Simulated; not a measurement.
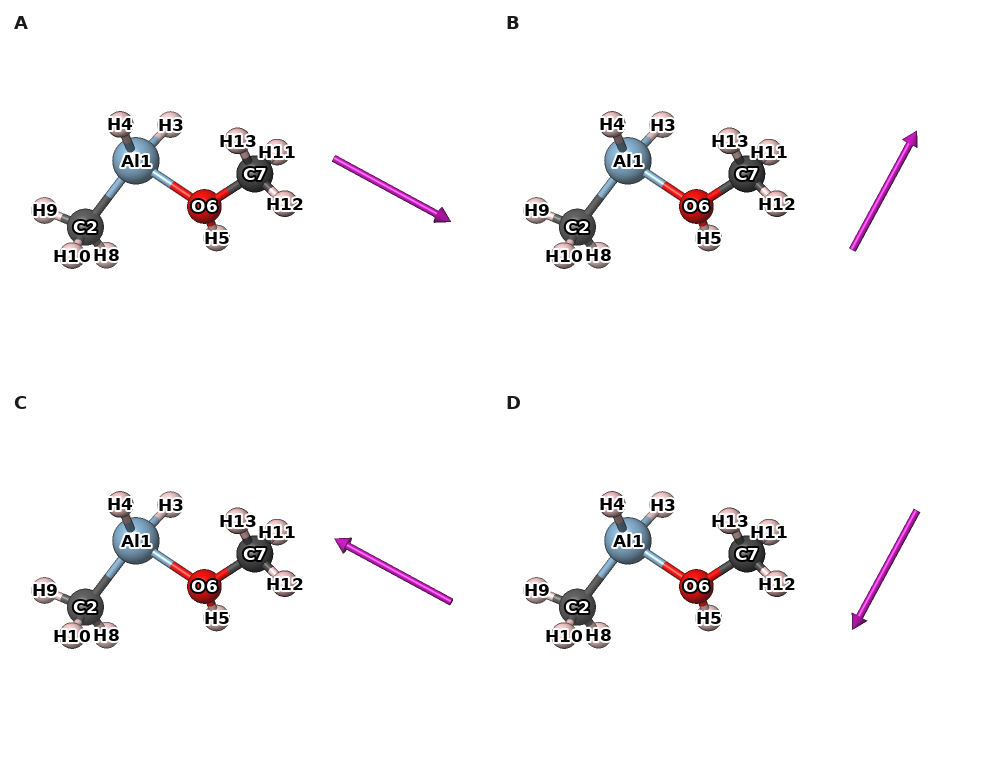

The same molecule four times, each with an arrow. Computed geometry: PBE0-D4/def2-TZVP optimisation. Level of theory: RKS PBE0-D4/def2-TZVP.

Question: Which arrow points along the dipole moment, from the negative to the positive end?

Answer: A. The dipole moment is 4.75 D; it points from the side of H9 to the side of H12 (the outermost atoms at the two ends).

Timing: a run of the PBE0-D4/def2-TZVP calculation behind this (13 atoms in its input) took 53 s of wall time on 4 threads of Arm Neoverse V2. The host was shared, and the program was a development build.
